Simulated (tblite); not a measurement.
## Geometry relaxation of C$_{6}$H$_{11}$NSi (charge +1) (part 3 of 3)

Continued. System: C$_{6}$H$_{11}$NSi, charge +1, multiplicity 2, SMILES CN1C=C(C[SiH3])[CH][CH+]1. Method: GFN2-xTB geometry optimisation, gas phase (tblite 0.8.0). It belongs to a series of runs on one base structure; here: electron removed.

Trajectory as extended XYZ, continued
```
19
Properties=species:S:1:pos:R:3:forces:R:3 step=151 energy=-616.81903
C    -2.9602    0.4628   -0.6298    0.0050   0.0030  -0.0070
N    -1.6617   -0.0302   -0.2837    0.0000   0.0050   0.0020
C    -0.5161    0.2369   -0.8906   -0.0020  -0.0100  -0.0180
C     0.5226   -0.4917   -0.2505    0.0010  -0.0010  -0.0060
C     1.9071   -0.5105   -0.6037   -0.0010  -0.0060  -0.0060
Si    2.8691    0.9650    0.3855   -0.0020   0.0090   0.0010
C    -0.1073   -1.1946    0.8211    0.0040   0.0030   0.0030
C    -1.4314   -0.9062    0.7662   -0.0050   0.0060  -0.0070
H    -2.8781    1.2477   -1.3785   -0.0010   0.0010  -0.0070
H    -3.4575    0.8584    0.2571   -0.0010   0.0060   0.0020
H    -3.5763   -0.3462   -1.0298   -0.0060  -0.0030   0.0020
H    -0.4465    0.8832   -1.7450    0.0020   0.0000   0.0160
H     2.4102   -1.4163   -0.2813    0.0110  -0.0020  -0.0010
H     2.0963   -0.2921   -1.6497   -0.0060  -0.0040  -0.0080
H     2.3337    2.1855   -0.2129   -0.0110  -0.0010   0.0170
H     4.2594    0.6738    0.0598    0.0020   0.0000   0.0030
H     2.4869    0.7816    1.7819    0.0080  -0.0010  -0.0040
H     0.3822   -1.8473    1.5144    0.0000  -0.0030   0.0080
H    -2.2422   -1.2503    1.3773    0.0040  -0.0020   0.0100
19
Properties=species:S:1:pos:R:3:forces:R:3 step=159 energy=-616.82018
C    -2.9616    0.4634   -0.6268    0.0320  -0.0090  -0.0070
N    -1.6604   -0.0331   -0.2924    0.0030  -0.0010   0.0120
C    -0.5175    0.2309   -0.9066   -0.0140  -0.0110   0.0020
C     0.5256   -0.4935   -0.2686   -0.0010  -0.0020   0.0110
C     1.9101   -0.5053   -0.6211    0.0120   0.0210   0.0050
Si    2.8585    0.9588    0.4062   -0.0150  -0.0380  -0.0020
C    -0.0982   -1.1913    0.8098   -0.0110  -0.0050   0.0060
C    -1.4228   -0.9034    0.7613   -0.0050   0.0010   0.0140
H    -2.8974    1.1754   -1.4461    0.0220   0.0100  -0.0170
H    -3.4104    0.9525    0.2390   -0.0020   0.0050   0.0250
H    -3.6124   -0.3611   -0.9232   -0.0190  -0.0230  -0.0020
H    -0.4520    0.8743   -1.7628    0.0010   0.0080  -0.0050
H     2.4196   -1.4127   -0.3120   -0.0100   0.0130   0.0000
H     2.0993   -0.2685   -1.6628    0.0040  -0.0030  -0.0090
H     2.3242    2.1888   -0.1695   -0.0170   0.0170  -0.0040
H     4.2523    0.6712    0.0980    0.0230   0.0040  -0.0160
H     2.4647    0.7478    1.7945   -0.0030  -0.0050   0.0140
H     0.3943   -1.8395    1.5056    0.0000   0.0010  -0.0040
H    -2.2255   -1.2454    1.3851    0.0000   0.0170  -0.0210
19
Properties=species:S:1:pos:R:3:forces:R:3 step=167 energy=-616.82122
C    -2.9581    0.4620   -0.6332    0.0260   0.0000  -0.0010
N    -1.6604   -0.0400   -0.2985    0.0040   0.0220   0.0150
C    -0.5173    0.2302   -0.9084   -0.0080  -0.0120   0.0050
C     0.5255   -0.4920   -0.2682   -0.0030  -0.0060   0.0100
C     1.9095   -0.4989   -0.6227   -0.0040   0.0000   0.0130
Si    2.8569    0.9545    0.4165   -0.0010  -0.0140   0.0030
C    -0.0992   -1.1929    0.8085   -0.0090  -0.0010   0.0100
C    -1.4243   -0.9065    0.7582   -0.0020  -0.0050  -0.0110
H    -2.8990    1.0981   -1.5127   -0.0030   0.0220  -0.0230
H    -3.3628    1.0377    0.2004   -0.0220   0.0230   0.0280
H    -3.6400   -0.3650   -0.8340   -0.0250  -0.0330  -0.0100
H    -0.4516    0.8793   -1.7605    0.0040  -0.0110  -0.0050
H     2.4178   -1.4079   -0.3180    0.0150  -0.0030  -0.0030
H     2.0946   -0.2595   -1.6647    0.0110   0.0070   0.0050
H     2.2909    2.1921   -0.1125   -0.0120   0.0040  -0.0050
H     4.2481    0.6991    0.0668    0.0060   0.0040  -0.0100
H     2.4989    0.7058    1.8090    0.0000  -0.0080  -0.0020
H     0.3929   -1.8426    1.5036   -0.0020   0.0120  -0.0070
H    -2.2322   -1.2444    1.3779    0.0240  -0.0010  -0.0130
19
Properties=species:S:1:pos:R:3:forces:R:3 step=175 energy=-616.82201
C    -2.9555    0.4664   -0.6394    0.0070  -0.0080   0.0040
N    -1.6590   -0.0375   -0.3021   -0.0020  -0.0030   0.0020
C    -0.5146    0.2256   -0.9126   -0.0020  -0.0020  -0.0020
C     0.5268   -0.4944   -0.2678   -0.0040  -0.0160   0.0040
C     1.9113   -0.5016   -0.6195    0.0080   0.0100   0.0030
Si    2.8522    0.9510    0.4239    0.0020   0.0010   0.0100
C    -0.1006   -1.1901    0.8099   -0.0070  -0.0020   0.0160
C    -1.4250   -0.9018    0.7566   -0.0040  -0.0030   0.0040
H    -2.9069    1.0502   -1.5552    0.0060   0.0140  -0.0200
H    -3.3357    1.0973    0.1663   -0.0070   0.0160   0.0260
H    -3.6541   -0.3601   -0.7761   -0.0120  -0.0200  -0.0120
H    -0.4473    0.8652   -1.7709    0.0060   0.0130  -0.0180
H     2.4246   -1.4086   -0.3167   -0.0070  -0.0020  -0.0030
H     2.0992   -0.2567   -1.6595    0.0030  -0.0010  -0.0100
H     2.2367    2.1883   -0.0501   -0.0020  -0.0080  -0.0010
H     4.2362    0.7423    0.0185    0.0040   0.0070  -0.0040
H     2.5452    0.6502    1.8185    0.0020   0.0000  -0.0020
H     0.3898   -1.8367    1.5086    0.0000   0.0000   0.0000
H    -2.2332   -1.2397    1.3751    0.0080   0.0030   0.0010
19
Properties=species:S:1:pos:R:3:forces:R:3 step=183 energy=-616.82271
C    -2.9603    0.4612   -0.6460    0.0070  -0.0080  -0.0010
N    -1.6617   -0.0333   -0.3000    0.0070   0.0020   0.0080
C    -0.5169    0.2245   -0.9125    0.0030   0.0000  -0.0030
C     0.5248   -0.4920   -0.2631   -0.0040   0.0040   0.0080
C     1.9093   -0.5019   -0.6166   -0.0090  -0.0110  -0.0070
Si    2.8633    0.9431    0.4216   -0.0010   0.0230   0.0140
C    -0.1022   -1.1783    0.8207   -0.0080  -0.0010   0.0060
C    -1.4264   -0.8893    0.7659   -0.0070   0.0010  -0.0020
H    -2.9010    1.0904   -1.5312    0.0120   0.0110  -0.0030
H    -3.3757    1.0424    0.1802    0.0100  -0.0080   0.0020
H    -3.6373   -0.3716   -0.8462   -0.0020  -0.0070   0.0060
H    -0.4457    0.8595   -1.7747   -0.0100   0.0000  -0.0050
H     2.4178   -1.4126   -0.3171    0.0040  -0.0020  -0.0010
H     2.0949   -0.2564   -1.6571    0.0020  -0.0080  -0.0110
H     2.2333    2.1772   -0.0421    0.0000  -0.0010   0.0090
H     4.2428    0.7520   -0.0099   -0.0100  -0.0040   0.0090
H     2.5756    0.6352    1.8194    0.0110   0.0010  -0.0180
H     0.3872   -1.8192    1.5254    0.0030   0.0020  -0.0050
H    -2.2317   -1.2216    1.3908   -0.0070   0.0050  -0.0060
19
Properties=species:S:1:pos:R:3:forces:R:3 step=191 energy=-616.82324
C    -2.9555    0.4643   -0.6502    0.0060  -0.0020   0.0040
N    -1.6587   -0.0306   -0.2995    0.0030  -0.0040   0.0000
C    -0.5132    0.2182   -0.9143   -0.0020   0.0000  -0.0030
C     0.5254   -0.4975   -0.2593   -0.0040   0.0000  -0.0010
C     1.9100   -0.5124   -0.6134   -0.0090  -0.0020   0.0000
Si    2.8579    0.9458    0.4156   -0.0080   0.0020   0.0040
C    -0.1049   -1.1741    0.8290    0.0020  -0.0020   0.0000
C    -1.4282   -0.8810    0.7714    0.0020   0.0030  -0.0010
H    -2.8856    1.1282   -1.5090    0.0000   0.0020  -0.0020
H    -3.3895    1.0079    0.1913    0.0020   0.0050   0.0020
H    -3.6218   -0.3663   -0.8929    0.0010  -0.0030  -0.0040
H    -0.4421    0.8457   -1.7821    0.0000   0.0000   0.0010
H     2.4202   -1.4198   -0.3060   -0.0030   0.0050   0.0020
H     2.0953   -0.2769   -1.6565    0.0000  -0.0010   0.0020
H     2.1946    2.1715   -0.0220    0.0020   0.0040   0.0000
H     4.2306    0.7803   -0.0440    0.0060  -0.0020  -0.0030
H     2.6093    0.6225    1.8165   -0.0010  -0.0030  -0.0030
H     0.3834   -1.8123    1.5366   -0.0020  -0.0010   0.0050
H    -2.2372   -1.2043    1.3965    0.0050  -0.0020  -0.0010
```

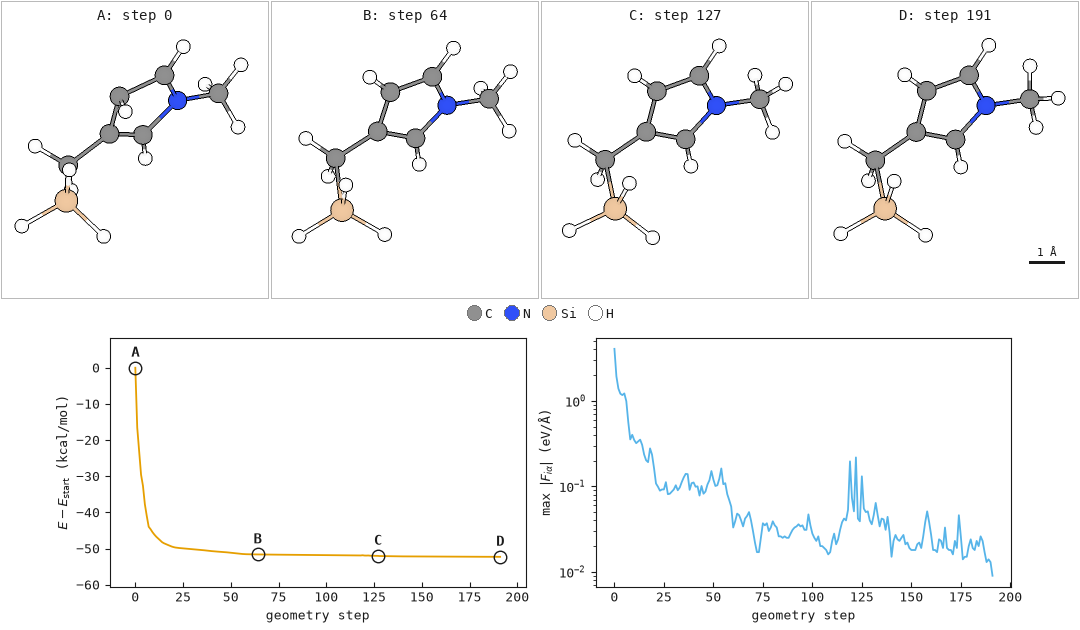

**Figure 1.** Frames of the relaxation (ball-and-stick view, seen at a tilt) above the curves, on which the letters mark them (steps are counted from 0).

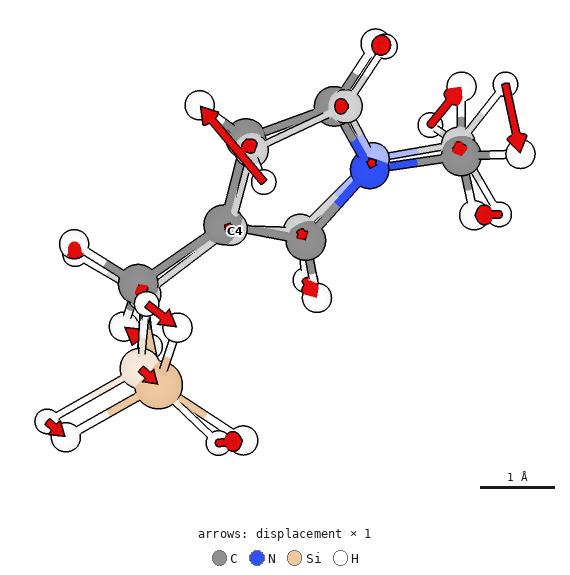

**Figure 2.** Start (faint) and end (solid) with the displacements as red arrows, at true length (ball-and-stick view, seen at a tilt). The two geometries are laid on each other by the best rigid fit. Over 191 geometry steps the energy falls by 52.3 kcal/mol. Largest force component: 4.1 eV/Å at the start, 0.009 eV/Å at the end. The atom that moves furthest after the best rigid fit is H18 (1.45 Å). By element the largest moves are H 1.45 Å, Si 0.34 Å, C 0.29 Å, N 0.15 Å. Among the contacts that change: C5–Si6 1.869 → 2.021 Å, C7–C8 1.486 → 1.357 Å, C3–C4 1.309 → 1.421 Å, N2–C3 1.427 → 1.324 Å. Among the angles that change: C8–C7–H18 106.9° → 127.0°, C4–C7–H18 110.4° → 125.8°, C5–Si6–H15 112.6° → 103.9°. (Atoms are counted from 1 in the order of the input.)

The run was set up as follows.

Input
```
{"job": {"kind": "relax", "xc": "GFN2-xTB", "basis": "xTB"}, "charge": 1, "multiplicity": 2}
C     -3.060000     0.288900    -0.743100
N     -1.773000    -0.123900    -0.257200
C     -0.548400     0.066600    -0.965300
C      0.470700    -0.401900    -0.290700
C      1.881100    -0.356200    -0.761500
Si     2.936300     0.622100     0.431600
C     -0.007300    -0.982800     0.997200
C     -1.479600    -0.780700     0.998200
H     -3.010700     1.387300    -0.930400
H     -3.866600     0.051800     0.001500
H     -3.206400    -0.264900    -1.710400
H     -0.519800     0.549000    -1.943800
H      2.303000    -1.363100    -0.917100
H      1.922300     0.165300    -1.750900
H      2.635500     2.069300     0.402700
H      4.339500     0.476000     0.025500
H      2.774200     0.098600     1.809800
H      0.389400    -0.417700     1.838300
H     -2.189800    -1.074500     1.773300
```

The first line tells a small driver script what to run in tblite; the rest is the geometry in Å.

Launch command:
```bash
OMP_NUM_THREADS=1 python <driver script> task.json out
```

Key numbers

| quantity | value |
| --- | --- |
| outcome | converged |
| total energy | −616.8232 eV |
| hardware | 1 CPU thread, shared host |
| wall time | 1.2 s |
| peak memory | 0.18 GiB |

Hardware: one thread of Arm Neoverse V2. The machine was shared with other jobs.
